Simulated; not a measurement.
**What other settings do to the phonons of (BP)1(SiC)3 [001] superlattice, started as zinc blende**

Wanted: the effect of changed and faulty phonon settings on (BP)1(SiC)3 [001] superlattice, started as zinc blende.

Program: an electronic-structure code. Level of theory: DFT LDA, scalar-relativistic, plane waves, PAW. Results are calculated unless marked as measured.

The structure was built from a prototype and need not be the compound's stable phase.

## 1. Starting point

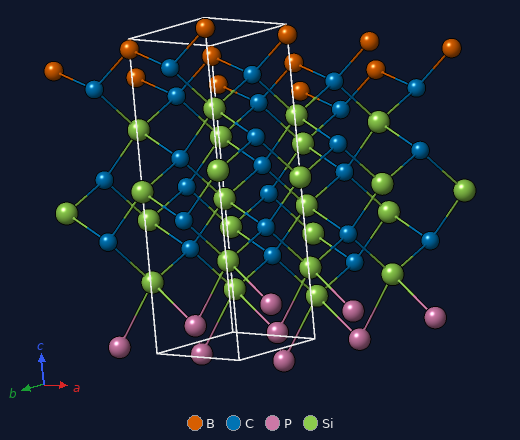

Start, viewed from a free direction; boron orange, carbon blue, phosphorus pink, silicon green. 3×2×1 cells are drawn. Some periodic images of atoms are drawn too.

## 2. Linear response at the zone centre

The cell comes from relaxations at this level that are not shown. The zone centre is the only wavevector solved here; it holds the modes that light can see, as far as symmetry allows. No field response is asked, since the mesh shows no gap.

input.yaml

```yaml
crystal:
  lattice:
    - [2.1931105355, 2.1931105355, 0.0]
    - [-2.1794133607, 2.1794133607, 0.0]
    - [0.0, 0.0, 8.8552902596]
  atoms:
    - { symbol: B, position: [0.0, 0.0, -0.0332789719] }
    - { symbol: C, position: [0.0, 0.5, 0.3886935258] }
    - { symbol: C, position: [0.5, 0.0, 0.6306175022] }
    - { symbol: C, position: [0.0, 0.5, 0.8742054964] }
    - { symbol: P, position: [0.5, 0.0, 0.0991466528] }
    - { symbol: Si, position: [0.5, 0.5, 0.2712439564] }
    - { symbol: Si, position: [0.0, 0.0, 0.5139130075] }
    - { symbol: Si, position: [0.5, 0.5, 0.7554588307] }
kpoints:
  mp_grid: { grid: [12, 12, 4] }
hamiltonian:
  xc: lda
scf:
  occupations: { method: methfessel_paxton, width: 0.2 }
output:
  eigenvalues: true
phonons:
  method: dfpt
```

Command:

```bash
> dft run input.yaml --threads 8 --pin off --max-ram 14336MiB --backend cpu --events-out ev --progress --plain --runs-dir out
```

Numbers of over 12 decimals in the logs are rounded to 6 here.

What it wrote:

```text
zone centre: on kpoints.mp_grid the ground state, and the responses unless they are solved on pairs of k-points, stand on 222 of the mesh's 576 k-points, reduced under 2 symmetry operations, with k and −k counted as one. Each operation leaves every solved displacement unchanged or reverses it
Engine: dft, x86_64-unknown-linux-gnu
Pseudopotentials: kind: paw
Pseudopotential: B, paw, valence charge 3, recommended cutoff 420 eV (normal), B.paw
Pseudopotential: C, paw, valence charge 4, recommended cutoff 420 eV (normal), C.paw
Pseudopotential: P, paw, valence charge 5, recommended cutoff 420 eV (normal), P.paw
Pseudopotential: Si, paw, valence charge 4, recommended cutoff 420 eV (normal), Si.paw
Functional definition: SPW92
  exchange = slater_x
  correlation = pw_c
Crystal: 8 atoms, lattice volume = 84.651 Å³
Basis set: ecut = 420 eV, 1661 PW (Γ), exchange–correlation on 48×48×120 points (8 copies of the dense FFT grid, shifted against one another)
Bands: 24, of which v1, the nominal top of the filled ones, is band 16 counted from 1 (15 counted from 0)
Symmetry: 4 space group operations
k-points: 222 of 576 (irreducible under 2 space group operations, time reversal used)
Non-local potential: B, projectors of the file, l = 0: 2, l = 1: 2, l = 2: 1
Non-local potential: C, projectors of the file, l = 0: 2, l = 1: 2, l = 2: 1
Non-local potential: P, projectors of the file, l = 0: 2, l = 1: 2, l = 2: 2
Non-local potential: Si, projectors of the file, l = 0: 2, l = 1: 2, l = 2: 2
PAW form: soft (Blöchl's): semilocal exchange-correlation on the pseudo side does not see the compensation charge
PAW frozen core: B, regenerated for the run's functional, and the local potential with it (the file was generated under x = pbe(κ = 0.804, μ = 0.219515), c = pbe(β = 0.066725))
PAW frozen core: C, regenerated for the run's functional, and the local potential with it (the file was generated under x = pbe(κ = 0.804, μ = 0.219515), c = pbe(β = 0.066725))
PAW frozen core: P, regenerated for the run's functional, and the local potential with it (the file was generated under x = pbe(κ = 0.804, μ = 0.219515), c = pbe(β = 0.066725))
PAW frozen core: Si, regenerated for the run's functional, and the local potential with it (the file was generated under x = pbe(κ = 0.804, μ = 0.219515), c = pbe(β = 0.066725))
PAW one-centre angular grid: B, 110 points (default); XC on 64 Gauss nodes
PAW one-centre angular grid: C, 110 points (default); XC on 64 Gauss nodes
PAW one-centre angular grid: P, 110 points (default); XC on 64 Gauss nodes
PAW one-centre angular grid: Si, 110 points (default); XC on 64 Gauss nodes
Initial density: superposition of atomic densities (neutral atoms: chi_scale 0, normalization atom), corrected by the library's trained network
Initial wavefunctions: pseudopotential atomic-orbital guess
Functional: x = slater, c = lda
SCF iter   1: F=—  HF=-3431.693814 eV  |F-HF|=—  |Δ(HF+E_count)|=         —  Δρ=7.92e-3  dr2=1.23e-1  ethr=1.77e-3  ⟨swp⟩=6.8  Hψ=31417  notcnv=0
preconditioner: auto → Kerker (q_TF=auto, 2.320 Å⁻¹)  [metal: Δε(μ)=0.029 eV  Ē_g=11.275 eV  σ=0.200 eV  W_gap=0.12  n_scr=18 (ndim 8)  ℏωp=22.8 eV  f_vac=0.000  D(μ)=0.11/eV (n_scr^D=0)]
SCF iter   2: F=—  HF=-3431.675617 eV  |F-HF|=—  |Δ(HF+E_count)|=   1.82e-2  S|Δr|=    0.00e0  Δρ=4.10e-3  dr2=4.41e-2  ethr=3.84e-4  ⟨swp⟩=1.0  Hψ=7105  notcnv=0  defer=1
preconditioner: auto → Resta (q_TF=auto, 2.320 Å⁻¹)  ε∞=5.1  [insulator: Δε(μ)=0.303 eV  Ē_g=11.291 eV  σ=0.200 eV  W_gap=0.61  n_scr=18 (ndim 8)  ℏωp=22.8 eV  f_vac=0.000  D(μ)=0.13/eV (n_scr^D=0)  ε∞_Penn≈5.1]
SCF iter   3: F=—  HF=-3431.665577 eV  |F-HF|=—  |Δ(HF+E_count)|=   1.00e-2  S|Δr|=    0.00e0  Δρ=1.06e-3  dr2=1.70e-3  ethr=1.38e-4  ⟨swp⟩=2.3  Hψ=6132  notcnv=0  defer=1
SCF iter   4: F=—  HF=-3431.665108 eV  |F-HF|=—  |Δ(HF+E_count)|=   4.69e-4  S|Δr|=    0.00e0  Δρ=3.20e-4  dr2=1.18e-4  ethr=5.32e-6  ⟨swp⟩=2.7  Hψ=8316  notcnv=0  defer=1
SCF iter   5: F=—  HF=-3431.665084 eV  |F-HF|=—  |Δ(HF+E_count)|=   2.39e-5  S|Δr|=    0.00e0  Δρ=1.15e-4  dr2=1.62e-5  ethr=3.67e-7  ⟨swp⟩=2.7  Hψ=7627  notcnv=0  defer=1
SCF iter   6: F=—  HF=-3431.665083 eV  |F-HF|=—  |Δ(HF+E_count)|=   6.97e-7  S|Δr|=    0.00e0  Δρ=2.34e-5  dr2=4.32e-7  ethr=5.07e-8  ⟨swp⟩=2.1  Hψ=7602  notcnv=0  defer=1
SCF iter   7: F=—  HF=-3431.665084 eV  |F-HF|=—  |Δ(HF+E_count)|=   3.68e-7  S|Δr|=    0.00e0  Δρ=5.43e-6  dr2=2.12e-8  ethr=1.35e-9  ⟨swp⟩=2.0  Hψ=8241  notcnv=0  defer=2
SCF iter   8: F=—  HF=-3431.665084 eV  |F-HF|=—  |Δ(HF+E_count)|=   1.11e-9  S|Δr|=    0.00e0  Δρ=1.16e-6  dr2=1.04e-9  ethr=6.62e-11  ⟨swp⟩=2.6  Hψ=8219  notcnv=0  defer=2
SCF iter   9: F=—  HF=-3431.665084 eV  |F-HF|=—  |Δ(HF+E_count)|=  4.82e-11  S|Δr|=    0.00e0  Δρ=2.67e-7  dr2=8.99e-11  ethr=3.26e-12  ⟨swp⟩=2.3  Hψ=7741  notcnv=0  defer=2
SCF iter  10: F=-3431.665084 eV  HF=-3431.665084 eV  |F-HF|=2.27e-12  |Δ(HF+E_count)|=  8.64e-12  S|Δr|=    0.00e0  Δρ=7.47e-8  dr2=5.72e-12  ethr=1.00e-12  ⟨swp⟩=12.8  Hψ=31498  notcnv=0
SCF 1 converged in 10 iterations: F = -3431.665084 eV  dr2 = 5.72e-12
  greatest PAW one-centre occupation: 0.781 electrons in one spin orbital (limit 2), on the P atom at site 4 (counted from 0), in its partial waves of l = 0
DFPT response loops at Γ: preconditioner auto → Kerker (q_TF=auto, 2.320 Å⁻¹) (partly filled bands, converged f_vac=0.000); β = 1.00, the filter's whole step (`scf.mixing.beta` (0.50) is not read by the response loops under this deck's `scf.mixing.preconditioner`; to damp them name `kerker` or `kerker_dos`, under which they read `scf.mixing.beta`, and type it under 1.00, their step now; both keys bind the ground state too); Broyden in place of MSR1
SCF converged after 10 iterations
Stability not checked: this state was not tested for a lower state beside it, because cold or Methfessel-Paxton smearing, or corrected tetrahedra, fill the levels in a way that the test cannot read (fill_not_monotonic; see scf.lower_state_search)
Free energy (F): -3431.665084 eV
Harris-Foulkes:  -3431.665084 eV  (|F-HF|=2.27e-12)
Internal energy: -3431.666757 eV  (E = F + TS)
E sigma→0 (E₀):  -3431.665502 eV
Entropy (-TS):   0.001673 eV (0.209 meV/atom)
Fermi energy:    10.118376 eV
Step filling:    the computed levels leave a gap of 0.0019 eV = 0.0 smearing widths at the electron count; against every level under it full and every level over it empty, smearing changes F+E_penalty+E_count by +0.605 meV and its σ→0 estimate by +0.187 meV
--- Per-component energies (eV) ---
  E_band       = 106.048030
  E_kinetic    = 529.291418
  E_local      = -398.604809  (includes V_loc(G=0)·N_el)
  E_nonlocal   = 210.303275
  E_hartree    = 118.391300
  E_xc         = -408.798814
  E_vxc        = -428.914505  (∫ρ·V_xc dr)
  E_paw        = -2346.646628  (= ΣΔE_a)
  E_vpaw       = -42.810000  (= ΣTr[D̂ρ^β])
  E_aug_tail   = 0.000041  (compensation charges beyond the density's cutoff)
  E_ewald      = -1136.207214
  E_core_change = 0.604675  (= ΣΔE_core)
  E_smearing   = 0.001673  (= −TS)
  E_closure    = -0.000000  (closes the sum)
  Σ components = -3431.665084   (vs F -3431.665084, Δ=0.00e0)
--- Band table (eV; the first three rows and the last of 222) ---
  k-point 0: bands = [... 12 lower, 7.7796, 9.6946, 9.9161, 10.0800, 10.6100, 12.0613, 12.9262, 12.9992, ... 4 higher]
  k-point 1: bands = [... 12 lower, 7.9945, 9.3977, 9.7750, 9.9293, 10.6838, 11.9283, 12.6884, 13.4990, ... 4 higher]
  k-point 2: bands = [... 12 lower, 8.2026, 8.9774, 9.6209, 9.7597, 10.7845, 11.7454, 12.7354, 13.5264, ... 4 higher]
  k-point 221: bands = [... 12 lower, 5.1173, 5.2882, 5.4566, 5.7918, 11.0900, 12.0673, 12.6174, 12.8290, ... 4 higher]
--- Phonons (Γ-DFPT): 16 representative perturbations + reference, on 222 of 576 k-points (Σ response iterations 48) ---
  k mesh reduced under 2 symmetry operations, with k and −k counted as one. Each operation leaves every solved displacement unchanged or reverses it
  ASR residual: 5.698e-5 → 0.000e0 eV/Å²; symmetrization residual: 6.838e-7 eV/Å²
  ASR residual per site (eV/Å²): 2.38e-5 5.70e-5 1.10e-5 6.76e-6 3.53e-5 1.06e-5 2.59e-6 1.38e-5
  Γ frequencies (cm⁻¹): 0.00 0.00 0.00 207.68 221.04 255.87 278.58 332.57 371.28 381.42 408.64 537.87 623.62 671.84 684.94 717.93 724.16 739.32 799.29 803.81 816.79 851.85 856.97 891.68
  non-analytic LO–TO correction: not included (Born effective charges unavailable; polar crystals: no LO–TO splitting at Γ)
```

It took 59 s on 8 threads of Intel Xeon Platinum 8488C (Sapphire Rapids), shared host; peak memory 1.9 GiB; 6.5 min of CPU time.

This step gave:

```yaml
volume_per_atom: 10.58 Å³
gap_on_the_k_mesh: 0 eV
sum_rule_residual_before_enforcement: 5.70e-5 eV/Å²
point_group: mm2
highest_optical_mode_at_the_zone_centre_no_lo_to_term: 891.7 cm⁻¹
lowest_optical_zone_centre_mode: 207.7 cm⁻¹
```

Patterns of degenerate modes are one choice out of their space. The modes at Γ (shares of kinetic energy by element, %):

```
mode  frequency (cm⁻¹)  symmetry  B %  C %  P %  Si %
   1               0.0  acoustic    7   22   19    52
   2               0.0  acoustic    7   22   19    52
   3               0.0  acoustic    7   22   19    52
   4             207.7        B1    1   10   34    55
   5             221.0        B2   14   12   41    33
   6             255.9        B2    1   18   15    66
   7             278.6        B1   11   26    2    61
   8             332.6        B2    0   19    4    77
   9             371.3        A1    0   13   31    56
  10             381.4        B1   40   28    0    33
  11             408.6        A1   13   28    7    52
  12             537.9        B1    1    3   44    51
  13             623.6        A1    0    3   28    69
  14             671.8        B1   37   60    0     3
  15             684.9        A1   39   27   14    20
  16             717.9        B1    3   73    1    23
  17             724.2        B2   48   22   16    14
  18             739.3        B1    0   77    0    23
  19             799.3        A1   14   66    1    20
  20             803.8        B2    2   78    1    19
  21             816.8        B2    3   74    0    23
  22             851.9        B2   25   55    4    16
  23             857.0        A1    5   76    1    18
  24             891.7        A1   21   65    0    13
```

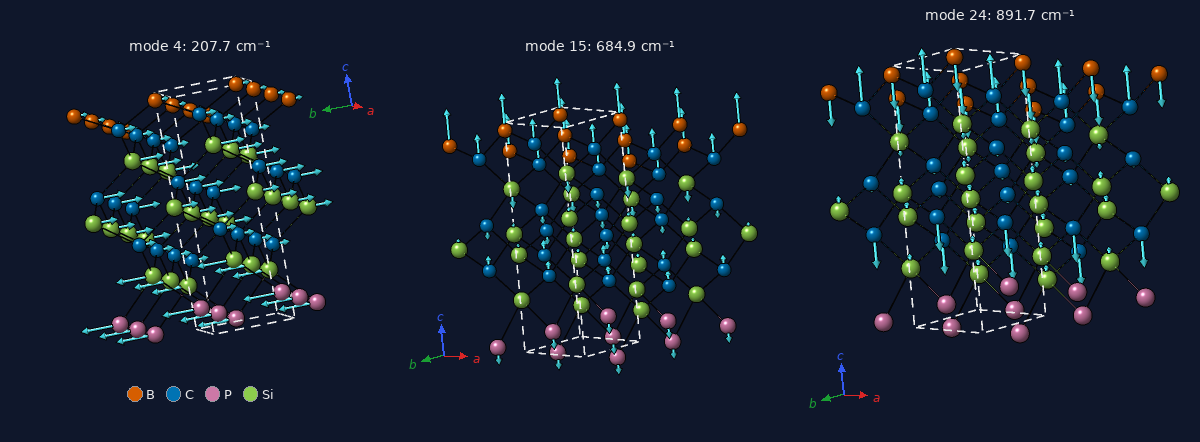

Displacement patterns of modes 4, 15 and 24 at Γ; arrows are exaggerated. 3×2×1 cells are drawn. Some periodic images of atoms are drawn too.

Before it was imposed, the acoustic sum rule was missed by 5.7e-5 eV/Å². Small misses are needed for a sound result but don't prove that mesh and cutoff are converged. The lowest optical mode is real, 208 cm⁻¹.

## 3. Test: finite displacements in a 5×5×3 supercell

The change under test: finite displacements in a 5×5×3 supercell. Against the base run the input also has a cap on SCF iterations.

Changes to input.yaml since step 2:

```diff
@@ -20,2 +20,3 @@
   occupations: { method: methfessel_paxton, width: 0.2 }
+  max_iter: 80
 output:
@@ -23,2 +24,11 @@
 phonons:
-  method: dfpt
+  method: fd
+  supercell: [5, 5, 3]
+  temperatures: { t_max: 1000, t_step: 50 }
+  qpath:
+    path:
+      - [[0.0, 0.0, 0.0], [0.0, 0.5, 0.0], [0.5, 0.5, 0.0], [0.5, 0.0, 0.0], [0.0, 0.0, 0.0], [0.0, 0.0, -0.5], [0.0, 0.5, -0.5], [0.5, 0.5, -0.5], [0.5, 0.0, -0.5], [0.0, 0.0, -0.5]]
+      - [[0.0, 0.5, 0.0], [0.0, 0.5, -0.5]]
+      - [[0.5, 0.0, 0.0], [0.5, 0.0, -0.5]]
+      - [[0.5, 0.5, 0.0], [0.5, 0.5, -0.5]]
+    npoints: 10
```

What it wrote:

```text
Error: 3 input errors — fix all and re-run
  1. invalid value for `phonons.supercell`: axis 0: the count 5 must divide kpoints.mp_grid.grid dimension 12 — the displaced supercells solve the k-mesh folded onto them, whose points must be the deck's own; the next dimension that the batch's repeats divide is 15
  2. invalid value for `phonons.supercell`: axis 1: the count 5 must divide kpoints.mp_grid.grid dimension 12 — the displaced supercells solve the k-mesh folded onto them, whose points must be the deck's own; the next dimension that the batch's repeats divide is 15
  3. invalid value for `phonons.supercell`: axis 2: the count 3 must divide kpoints.mp_grid.grid dimension 4 — the displaced supercells solve the k-mesh folded onto them, whose points must be the deck's own; the next dimension that the batch's repeats divide is 6
```

Wall time 0.02 s (8 threads); peak memory 0.043 GiB.

The input was rejected at the start.

The program's message: “Error: 3 input errors — fix all and re-run
  1. invalid value for `phonons.supercell`: axis 0: the count 5 must divide kpoints.mp_grid.grid dimension 12 — the displaced supercells solve the k-mesh fol …”

The fault put into the input: a supercell that doesn't divide the k mesh.

(Part 1 of 2 ends here.)

[Logs are printed without paths, hosts, clocks, repeated set-up lines and the standing remarks that a program may print on its own settings, such as how far it seeks lower states.]

[Hosts, paths, dates, database ids (printed as entryN), source tags and the programs' standing remarks are cut or masked in the printed files.]
